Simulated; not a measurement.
Run report: Si2H7Br, geometry relaxation

System: Si2H7Br.
Method: RKS B3LYP-D4/def2-SVP.

It belongs to a series of runs on one base structure; here: end point B relaxed. Figures and captions count atoms from 1; the log counts them from 0 in places.

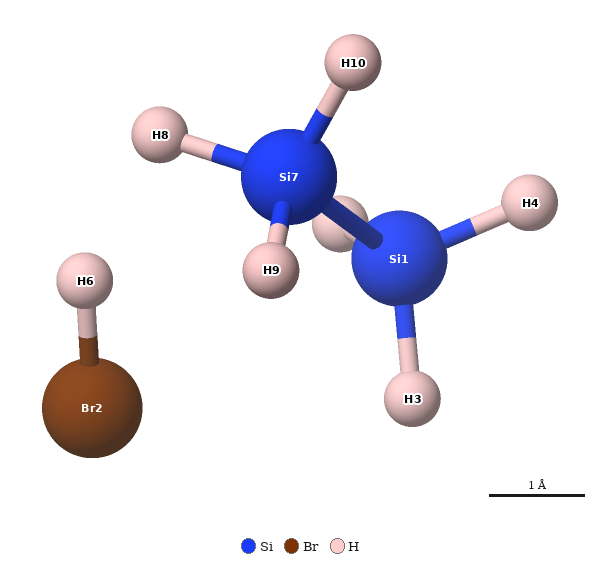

Fig. 1: The input geometry (ball-and-stick view, seen at a tilt; atoms are numbered from 1 in the order of the input). Bond lengths as drawn: Br–H 1.48 Å, H–Si 1.49 to 1.50 Å and Si–Si 2.26 Å.

## Results in brief

| quantity | value |
| --- | --- |
| outcome | converged |
| total energy | −85904.1469 eV |
| mean-field energy | −85903.8251 eV |
| largest force (length of the vector) at the end | 0.007 eV/Å |
| hardware | 2 threads of AMD EPYC (Zen 3), 24 GiB of memory available, shared host |
| wall time | 49 s (CPU time 93 s) |
| peak memory | 0.25 GiB |

## Input file
```yaml
crystal:
  periodic: [false, false, false]
  atoms:
    - { symbol: Si, position_ang: [-1.027421, 0.882358, -0.064437] }
    - { symbol: Br, position_ang: [-0.831626, -2.665844, -0.72747] }
    - { symbol: H, position_ang: [-1.54514, 0.577169, -1.428503] }
    - { symbol: H, position_ang: [-1.157113, 2.3587, 0.156677] }
    - { symbol: H, position_ang: [-1.870515, 0.193292, 0.958512] }
    - { symbol: H, position_ang: [0.237955, -2.234868, 0.198397] }
    - { symbol: Si, position_ang: [1.152723, 0.329642, 0.171228] }
    - { symbol: H, position_ang: [1.312954, -0.89145, 1.032707] }
    - { symbol: H, position_ang: [1.804897, 0.028998, -1.139873] }
    - { symbol: H, position_ang: [1.923286, 1.422003, 0.842563] }
basis:
  gaussian: { orbitals: def2-SVP }
hamiltonian:
  xc: b3lyp
  dispersion: d4
relax:
  f_tol: 0.03
  max_steps: 50
output:
  orbitals: {}
```

Launch command:
```bash
dft run input.yaml --threads 2 --pin off --max-ram 3072MiB --backend cpu --events-out ev --progress --plain --runs-dir out
```

## Output
```
The last accepted step is kept in [file] (removed where the run ends without a failure and the disk answers)
Engine: dft, x86_64-unknown-linux-gnu
Functional definition: B3LYP
  parameter a0 = 0.2
  parameter ax = 0.72
  parameter ac = 0.81
  exchange = (1 - a0 - ax)*slater_x + ax*b88_x + a0*exact_x
  correlation = (1 - ac)*vwn_rpa_c + ac*lyp_c
1066 factors; integrals over basis functions are off by at most 2.1e-4 eV
mean field evaluation 1: about -85903.1545 eV, gradient 1.2e1 eV
mean field evaluation 2: about -85903.5977 eV, gradient 4.3e0 eV
mean field evaluation 4: about -85903.6646 eV, gradient 3.6e-1 eV
mean field evaluation 8: about -85903.6664 eV, gradient 1.8e-2 eV
mean field -85903.66640397 eV, -3156.9015127494 hartree, gradient 4.6e-5 eV, S^2 0.000000; 0 other end points of the search recorded, 0 dependent functions left out
the calculation of the forces begins
reference -85903.66668418 eV, -3156.9015230469 hartree; 35, 35 occupied and 68, 68 virtual orbitals, 1066 factors
relax step   1: F+E_penalty+E_count = -85904.01931976 eV  Δ(F+E_penalty+E_count) = +0.000e0 eV  max|allowed force component| = 1.287e0 eV/Å  Δτ_max = 0.0000 Å  (22 SCF iters, accepted)
these checks for a lower state are left out or cut short: starts, cluster_reference, orbital_swaps, neighbouring_geometries, increment
1066 factors; integrals over basis functions are off by at most 2.3e-4 eV
mean field evaluation 16: about -85903.8013 eV, gradient 5.7e-2 eV
mean field -85903.80130230 eV, -3156.9064701716 hartree, gradient 5.1e-5 eV, S^2 0.000000; 0 other end points of the search recorded, 0 dependent functions left out
[... from here on the field's lines of each further geometry are left out, up to the last ...]
relax step   2: F+E_penalty+E_count = -85904.13044079 eV  Δ(F+E_penalty+E_count) = -1.111e-1 eV  max|allowed force component| = 2.553e-1 eV/Å  Δτ_max = 0.1956 Å  (23 SCF iters, accepted)
relax step   3: F+E_penalty+E_count = -85904.13581843 eV  Δ(F+E_penalty+E_count) = -5.378e-3 eV  max|allowed force component| = 4.551e-2 eV/Å  Δτ_max = 0.0249 Å  (23 SCF iters, accepted)
relax step   4: F+E_penalty+E_count = -85904.13723325 eV  Δ(F+E_penalty+E_count) = -1.415e-3 eV  max|allowed force component| = 3.532e-2 eV/Å  Δτ_max = 0.0634 Å  (23 SCF iters, accepted)
relax step   5: F+E_penalty+E_count = -85904.13976954 eV  Δ(F+E_penalty+E_count) = -2.536e-3 eV  max|allowed force component| = 1.080e-1 eV/Å  Δτ_max = 0.0881 Å  (23 SCF iters, accepted)
relax step   6: F+E_penalty+E_count = -85904.14197160 eV  Δ(F+E_penalty+E_count) = -2.202e-3 eV  max|allowed force component| = 3.824e-2 eV/Å  Δτ_max = 0.0953 Å  (25 SCF iters, accepted)
relax step   7: F+E_penalty+E_count = -85904.12724799 eV  Δ(F+E_penalty+E_count) = +1.472e-2 eV  max|allowed force component| = 2.217e-1 eV/Å  Δτ_max = 0.1065 Å  (22 SCF iters, rejected (line search))
relax step   8: F+E_penalty+E_count = -85904.14393444 eV  Δ(F+E_penalty+E_count) = -1.963e-3 eV  max|allowed force component| = 2.834e-2 eV/Å  Δτ_max = 0.0521 Å  (22 SCF iters, accepted)
relax step   9: F+E_penalty+E_count = -85904.14421953 eV  Δ(F+E_penalty+E_count) = -2.851e-4 eV  max|allowed force component| = 1.560e-1 eV/Å  Δτ_max = 0.0976 Å  (23 SCF iters, accepted)
relax step  10: F+E_penalty+E_count = -85904.14513325 eV  Δ(F+E_penalty+E_count) = -9.137e-4 eV  max|allowed force component| = 6.827e-2 eV/Å  Δτ_max = 0.0245 Å  (21 SCF iters, accepted)
relax step  11: F+E_penalty+E_count = -85904.14556948 eV  Δ(F+E_penalty+E_count) = -4.362e-4 eV  max|allowed force component| = 2.577e-2 eV/Å  Δτ_max = 0.0411 Å  (22 SCF iters, accepted)
relax step  12: F+E_penalty+E_count = -85904.14611353 eV  Δ(F+E_penalty+E_count) = -5.441e-4 eV  max|allowed force component| = 2.365e-2 eV/Å  Δτ_max = 0.0503 Å  (22 SCF iters, accepted)
relax step  13: F+E_penalty+E_count = -85904.14233147 eV  Δ(F+E_penalty+E_count) = +3.782e-3 eV  max|allowed force component| = 3.130e-1 eV/Å  Δτ_max = 0.1701 Å  (25 SCF iters, rejected (line search))
relax step  14: F+E_penalty+E_count = -85904.14648693 eV  Δ(F+E_penalty+E_count) = -3.734e-4 eV  max|allowed force component| = 3.024e-2 eV/Å  Δτ_max = 0.0525 Å  (22 SCF iters, accepted)
relax step  15: F+E_penalty+E_count = -85904.14641467 eV  Δ(F+E_penalty+E_count) = +7.226e-5 eV  max|allowed force component| = 9.734e-2 eV/Å  Δτ_max = 0.0808 Å  (22 SCF iters, rejected (line search))
relax step  16: F+E_penalty+E_count = -85904.14638047 eV  Δ(F+E_penalty+E_count) = +1.065e-4 eV  max|allowed force component| = 3.362e-2 eV/Å  Δτ_max = 0.0310 Å  (22 SCF iters, rejected (line search))
the calculation of the forces begins
reference -85903.82509184 eV, -3156.9073444213 hartree; 35, 35 occupied and 68, 68 virtual orbitals, 1066 factors
relax step  17: F+E_penalty+E_count = -85904.14662482 eV  Δ(F+E_penalty+E_count) = -1.379e-4 eV  max|allowed force component| = 5.565e-3 eV/Å  Δτ_max = 0.0150 Å  (22 SCF iters, accepted)
```

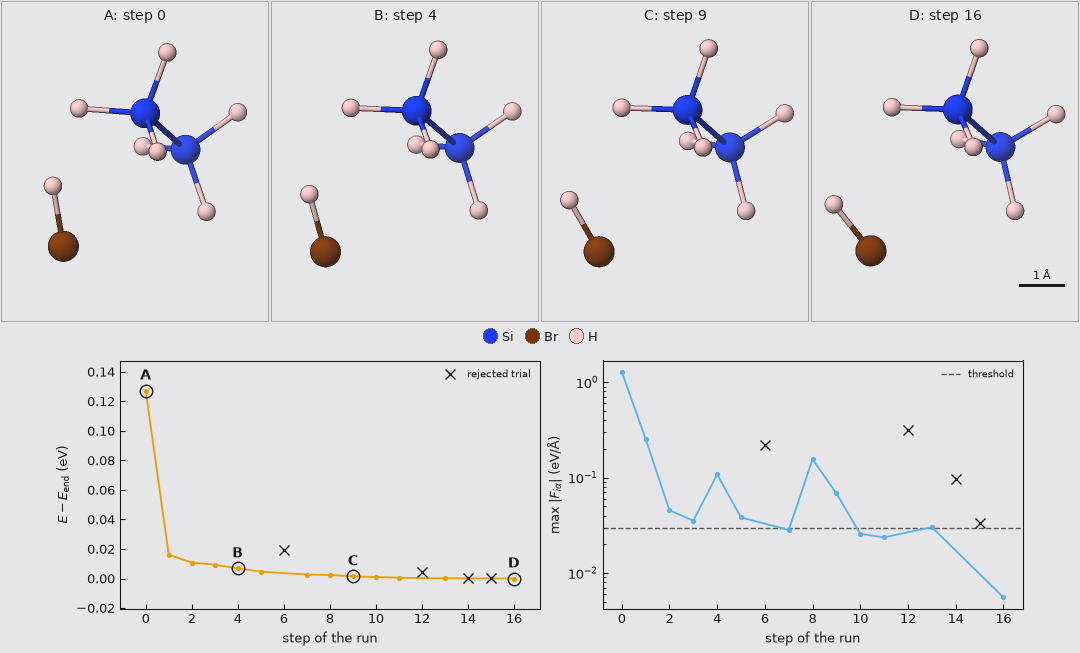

Fig. 2: Frames of the relaxation (ball-and-stick view, seen at a tilt) above the curves, on which the letters mark them (the first geometry is step 0 here and step 1 in the log).

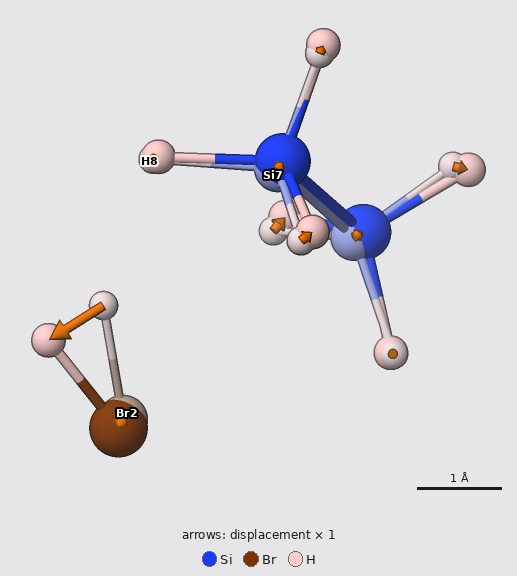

Fig. 3: Start (faint) and end (solid) with the displacements as orange arrows, at true length (ball-and-stick view, seen at a tilt). The two geometries are laid on each other by the best rigid fit. The atom that moves furthest after the best rigid fit is H6 (0.78 Å). By element the largest moves are H 0.78 Å, Si 0.14 Å, Br 0.14 Å. Among the contacts that change: Si1–Si7 2.261 → 2.360 Å, Br2–H6 1.479 → 1.429 Å. The energy falls by 0.127 eV in 16 geometry steps. Largest force component: 1.3 eV/Å at the start, 0.0056 eV/Å at the end. The line search rejected the trial steps at points 6, 12, 14, 15 (counted from 0) and went back. (Atoms are counted from 1 in the order of the input.)

```
1066 factors; integrals over basis functions are off by at most 2.4e-4 eV
mean field -85903.82479937 eV, -3156.9073336729 hartree, gradient 4.5e-6 eV, S^2 0.000000; 1 other end points of the search recorded, 0 dependent functions left out
the calculation of the forces begins
reference -85903.82509184 eV, -3156.9073444213 hartree; 35, 35 occupied and 68, 68 virtual orbitals, 1066 factors
Total energy: -85904.14691729 eV, -3156.9191712884 hartree
Atom 0 at    -1.064347     1.013807    -0.050017 Å, force     0.000140     0.002587    -0.000824 eV/Å
Atom 1 at    -0.805416    -2.771167    -0.805716 Å, force     0.005565    -0.000635     0.003928 eV/Å
Atom 2 at    -1.597250     0.564676    -1.367421 Å, force    -0.001440     0.000133     0.001224 eV/Å
Atom 3 at    -1.196696     2.500326     0.030804 Å, force     0.000192    -0.002644    -0.002119 eV/Å
Atom 4 at    -1.881594     0.409347     1.042393 Å, force     0.002025     0.001509    -0.000026 eV/Å
Atom 5 at     0.191277    -3.014217     0.188462 Å, force    -0.005036    -0.002217    -0.004877 eV/Å
Atom 6 at     1.206578     0.419963     0.193834 Å, force    -0.002003     0.002196     0.002310 eV/Å
Atom 7 at     1.351410    -0.826276     1.004854 Å, force     0.001588     0.000214    -0.000415 eV/Å
Atom 8 at     1.846669     0.195237    -1.135437 Å, force    -0.001081     0.000439     0.000675 eV/Å
Atom 9 at     1.949369     1.508304     0.898044 Å, force     0.000051    -0.001582     0.000124 eV/Å
Dipole moment:     0.100772    -0.111971     0.103216 e Å
```

## Trajectory as extended XYZ (Å, eV, eV/Å), 10 of the 17 frames kept, from step=1 to step=17
```
10
Properties=species:S:1:pos:R:3:forces:R:3 step=1 energy=-85904.01932
Si   -1.0274    0.8824   -0.0644   -1.2597   0.4733  -0.0871
Br   -0.8316   -2.6658   -0.7275    0.6995   0.1469   0.5837
H    -1.5451    0.5772   -1.4285    0.0285  -0.0080   0.0286
H    -1.1571    2.3587    0.1567   -0.0020  -0.0358  -0.0078
H    -1.8705    0.1933    0.9585    0.0381   0.0186  -0.0328
H     0.2380   -2.2349    0.1984   -0.7250  -0.3690  -0.6085
Si    1.1527    0.3296    0.1712    1.2874  -0.2325   0.1254
H     1.3130   -0.8914    1.0327   -0.0126   0.0130  -0.0227
H     1.8049    0.0290   -1.1399   -0.0255   0.0134   0.0402
H     1.9233    1.4220    0.8426   -0.0286  -0.0200  -0.0189
10
Properties=species:S:1:pos:R:3:forces:R:3 step=3 energy=-85904.13582
Si   -1.0681    0.9665   -0.0585    0.0316  -0.0082   0.0074
Br   -0.8235   -2.8747   -0.7360   -0.0301  -0.0023  -0.0326
H    -1.5632    0.6295   -1.4224   -0.0037  -0.0004   0.0017
H    -1.2053    2.4385    0.1566   -0.0084  -0.0049  -0.0090
H    -1.8932    0.2561    0.9609   -0.0006   0.0116  -0.0023
H     0.1966   -2.4485    0.1689    0.0314  -0.0195   0.0379
Si    1.2071    0.3678    0.1813   -0.0144  -0.0455   0.0271
H     1.3376   -0.8637    1.0302   -0.0133   0.0441  -0.0284
H     1.8405    0.0704   -1.1365   -0.0056   0.0247  -0.0009
H     1.9715    1.4579    0.8554    0.0130   0.0004  -0.0010
10
Properties=species:S:1:pos:R:3:forces:R:3 step=5 energy=-85904.13977
Si   -1.0660    0.9868   -0.0575    0.0103  -0.0053   0.0014
Br   -0.8248   -2.8842   -0.7515    0.1080   0.0490   0.0967
H    -1.5615    0.6403   -1.4189   -0.0060  -0.0050  -0.0016
H    -1.2102    2.4597    0.1451    0.0013   0.0030  -0.0067
H    -1.8939    0.2851    0.9654   -0.0024   0.0029   0.0038
H     0.2085   -2.5930    0.2017   -0.1063  -0.0448  -0.0947
Si    1.2059    0.3843    0.1810   -0.0098  -0.0171   0.0055
H     1.3293   -0.8547    1.0136    0.0064   0.0101  -0.0083
H     1.8355    0.1115   -1.1437    0.0002   0.0048  -0.0014
H     1.9772    1.4641    0.8647   -0.0018   0.0025   0.0054
10
Properties=species:S:1:pos:R:3:forces:R:3 step=6 energy=-85904.14197
Si   -1.0654    0.9803   -0.0625   -0.0209   0.0156   0.0286
Br   -0.8331   -2.8196   -0.7681    0.0146   0.0041   0.0106
H    -1.5876    0.6124   -1.4096    0.0305  -0.0222   0.0186
H    -1.1982    2.4608    0.1004    0.0123  -0.0157   0.0039
H    -1.8886    0.3162    0.9893   -0.0134   0.0037  -0.0049
H     0.2043   -2.6881    0.2070   -0.0148  -0.0160  -0.0118
Si    1.2064    0.3826    0.1903    0.0171   0.0205  -0.0259
H     1.3685   -0.8612    1.0078   -0.0382   0.0202  -0.0071
H     1.8394    0.1423   -1.1386    0.0186  -0.0004  -0.0107
H     1.9543    1.4743    0.8837   -0.0058  -0.0098  -0.0013
10
Properties=species:S:1:pos:R:3:forces:R:3 step=8 energy=-85904.14393
Si   -1.0656    0.9858   -0.0562    0.0134   0.0050  -0.0036
Br   -0.8314   -2.8121   -0.7789    0.0283   0.0029   0.0250
H    -1.5801    0.5931   -1.3985    0.0015  -0.0020   0.0067
H    -1.1987    2.4673    0.0888   -0.0031  -0.0039  -0.0020
H    -1.8893    0.3317    1.0014   -0.0001   0.0026   0.0019
H     0.2005   -2.7400    0.2091   -0.0283  -0.0130  -0.0262
Si    1.2082    0.3931    0.1861   -0.0111   0.0039   0.0035
H     1.3533   -0.8531    1.0011   -0.0033   0.0038  -0.0034
H     1.8464    0.1562   -1.1416    0.0019   0.0023  -0.0012
H     1.9568    1.4780    0.8884    0.0008  -0.0014  -0.0008
10
Properties=species:S:1:pos:R:3:forces:R:3 step=10 energy=-85904.14513
Si   -1.0637    0.9990   -0.0538    0.0045   0.0079  -0.0037
Br   -0.8298   -2.8142   -0.7939    0.0683   0.0061   0.0652
H    -1.5845    0.5836   -1.3867   -0.0013  -0.0034   0.0026
H    -1.1992    2.4826    0.0662   -0.0020  -0.0063  -0.0012
H    -1.8836    0.3620    1.0177    0.0031   0.0035  -0.0004
H     0.1910   -2.8578    0.2097   -0.0649  -0.0036  -0.0639
Si    1.2097    0.4097    0.1877   -0.0035  -0.0142   0.0078
H     1.3545   -0.8404    0.9955   -0.0020   0.0022  -0.0044
H     1.8511    0.1833   -1.1406   -0.0015   0.0055   0.0006
H     1.9545    1.4921    0.8980   -0.0007   0.0021  -0.0025
10
Properties=species:S:1:pos:R:3:forces:R:3 step=12 energy=-85904.14611
Si   -1.0631    1.0061   -0.0532    0.0031  -0.0134   0.0005
Br   -0.8213   -2.7830   -0.7989    0.0117   0.0014   0.0088
H    -1.5907    0.5731   -1.3778    0.0012  -0.0008  -0.0017
H    -1.2004    2.4893    0.0491   -0.0024   0.0236  -0.0024
H    -1.8789    0.3832    1.0288   -0.0088  -0.0024   0.0086
H     0.1913   -2.9471    0.1957   -0.0091  -0.0036  -0.0087
Si    1.2084    0.4166    0.1924    0.0017  -0.0106  -0.0053
H     1.3524   -0.8293    1.0052    0.0011   0.0016  -0.0019
H     1.8481    0.1877   -1.1360    0.0027  -0.0012  -0.0031
H     1.9542    1.5035    0.8945   -0.0012   0.0054   0.0051
10
Properties=species:S:1:pos:R:3:forces:R:3 step=13 energy=-85904.14233 accepted=F
Si   -1.0649    1.0222   -0.0477    0.0039  -0.0076  -0.0071
Br   -0.7976   -2.7431   -0.8099    0.3120  -0.1233   0.3095
H    -1.5994    0.5608   -1.3603   -0.0065   0.0002   0.0009
H    -1.1978    2.5082    0.0190   -0.0043   0.0200  -0.0029
H    -1.8812    0.4288    1.0512    0.0014  -0.0025   0.0009
H     0.1915   -3.1163    0.1785   -0.3130   0.1189  -0.3126
Si    1.2055    0.4304    0.1960    0.0040  -0.0148   0.0044
H     1.3488   -0.8119    1.0121    0.0059   0.0002   0.0067
H     1.8462    0.1982   -1.1316   -0.0055   0.0044  -0.0052
H     1.9489    1.5227    0.8927    0.0022   0.0044   0.0053
10
Properties=species:S:1:pos:R:3:forces:R:3 step=15 energy=-85904.14641 accepted=F
Si   -1.0661    1.0206   -0.0485    0.0042   0.0086   0.0027
Br   -0.7903   -2.7573   -0.8112    0.0948  -0.0343   0.0947
H    -1.6058    0.5598   -1.3593    0.0022  -0.0013   0.0030
H    -1.1916    2.5083    0.0160   -0.0074   0.0021  -0.0020
H    -1.8829    0.4315    1.0528    0.0029   0.0016  -0.0013
H     0.1946   -3.0794    0.1800   -0.0967   0.0309  -0.0973
Si    1.2038    0.4251    0.1966   -0.0013  -0.0119  -0.0009
H     1.3468   -0.8204    1.0084    0.0042   0.0007   0.0009
H     1.8418    0.1990   -1.1334    0.0013   0.0002  -0.0009
H     1.9496    1.5129    0.8984   -0.0042   0.0035   0.0012
10
Properties=species:S:1:pos:R:3:forces:R:3 step=17 energy=-85904.14662
Si   -1.0643    1.0138   -0.0500    0.0001   0.0026  -0.0008
Br   -0.8054   -2.7712   -0.8057    0.0056  -0.0006   0.0039
H    -1.5973    0.5647   -1.3674   -0.0014   0.0001   0.0012
H    -1.1967    2.5003    0.0308    0.0002  -0.0026  -0.0021
H    -1.8816    0.4093    1.0424    0.0020   0.0015   0.0000
H     0.1913   -3.0142    0.1885   -0.0050  -0.0022  -0.0049
Si    1.2066    0.4200    0.1938   -0.0020   0.0022   0.0023
H     1.3514   -0.8263    1.0049    0.0016   0.0002  -0.0004
H     1.8467    0.1952   -1.1354   -0.0011   0.0004   0.0007
H     1.9494    1.5083    0.8980    0.0001  -0.0016   0.0001
```

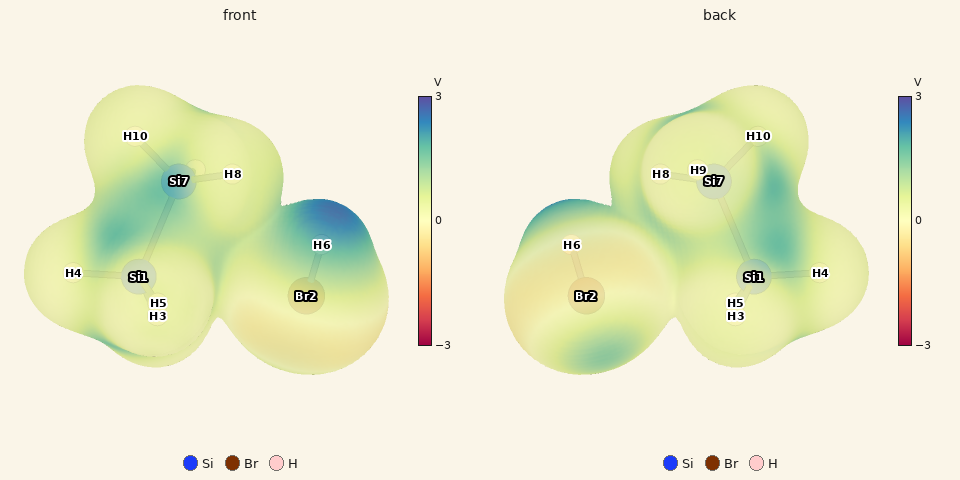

Fig. 4: The molecular electrostatic potential painted on the density surface at 0.004 e/bohr³, seen face on and from behind; red is negative and blue positive.

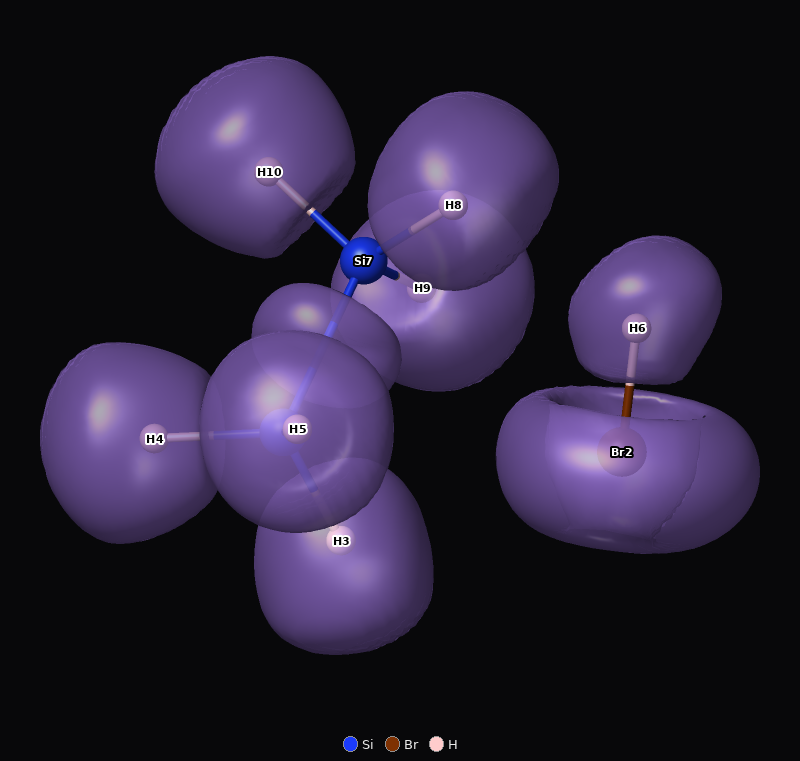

Fig. 5: Isosurface of the electron localisation function at 0.75 (purple), seen at a tilt. Only the valence region is drawn (cores and ρ < 0.01 e/Å³ removed).
